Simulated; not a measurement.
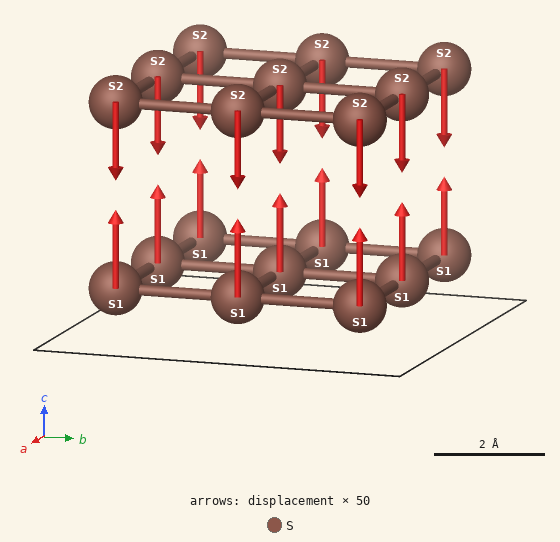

A relaxation of a free-standing layer of S (a generated structure, set up in P4/mmm) (coarse preliminary run). The starting structure is drawn; red arrows show the displacements (the part carried along by the change of the cell is left out), 50 times their true length.

A ball-and-stick model of the 3 × 3 repeat of the cell, outlined in the plane, without the vacuum, seen slightly off an axis.

Level of theory: DFT PBE+D3(BJ), scalar-relativistic, plane waves, PAW. Set-up: plane-wave cutoff 420 eV; k-point mesh 8 × 8 × 1; occupations gaussian; smearing width 0.1 eV; no spin polarisation; cell and atoms relaxed; force threshold 0.04 eV/Å; at most 70 steps.

What did the optimiser do to the structure, and how much energy did it gain?

The largest moves relative to the cell and the layer's centre, 0.029 Å, are those of S1 and S2. S1 goes along the normal (+c). In the plane the drawn cell goes a 7.058 → 7.089 Å (+0.4 %), b 7.058 → 7.089 Å (+0.4 %). Near-neighbour distances that change, for instance: S1–S1 2.353 → 2.363 Å. After 2 accepted moves (4 points after the start) the energy has fallen by 1.3 meV per atom. The largest force component goes from 0.031 to 0.0014 eV/Å. The line search rejected the trial step at point 1 of the run, counted from 0. The SCF was repeated once at an unchanged geometry on a basis and grid sized afresh for the cell, which shifted the energy by less than 0.05 meV per atom at most. The program noted that it reset the height of the cell.

Cost: the PBE+D3(BJ) cell relaxation behind this (2 atoms in its input) took 25 s (wall time) on one thread of Intel Xeon at 2.5 GHz (Skylake/Cascade Lake), with a peak memory of 0.38 GiB. Launch command: `dft run input.yaml --threads 1 --pin off --max-ram 2560MiB --backend cpu --events-out ev --progress --plain --runs-dir out`. The host was shared, and the program was a development build.
